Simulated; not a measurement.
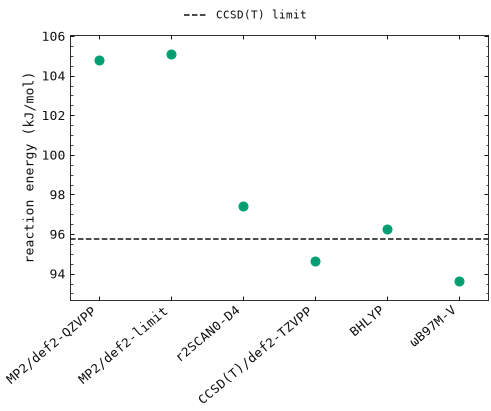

Electronic reaction energy of AlNH₄Se ([NH2][AlH][SeH]) + GeH₃F ([F][GeH3]) → AlGeNH₅F ([NH2][AlH][GeH2][F]) + H₂Se ([SeH2]) (SMILES in brackets) at several levels (functionals in def2-TZVPP unless a basis is named), isolated molecules at PBE0-D4 triple-zeta geometries, minima by their frequencies, no zero-point or thermal terms. The line is frozen-core CCSD(T) at the basis limit (MP2 extrapolated from triple and quadruple zeta, plus CCSD(T) less MP2 in a smaller set). No dispersion term is added to BHLYP. The distance of MP2/def2-QZVPP and CCSD(T)/def2-TZVPP to the limit includes basis error.

Q: What range do the values span, the line included?

A: From 93.6 kJ/mol (ωB97M-V) to 105.1 kJ/mol (MP2/def2-limit).

Q: Which level comes closest to the line (CCSD(T) limit), and which misses most?

A: Closest BHLYP (96.3 kJ/mol), against 95.8 kJ/mol; farthest MP2/def2-limit (105.1 kJ/mol).

Known limits of this run: no scalar relativity up to krypton; outer-core shells are correlated without core-valence functions, which makes the correlated values less sure; one conformer of each flexible molecule.
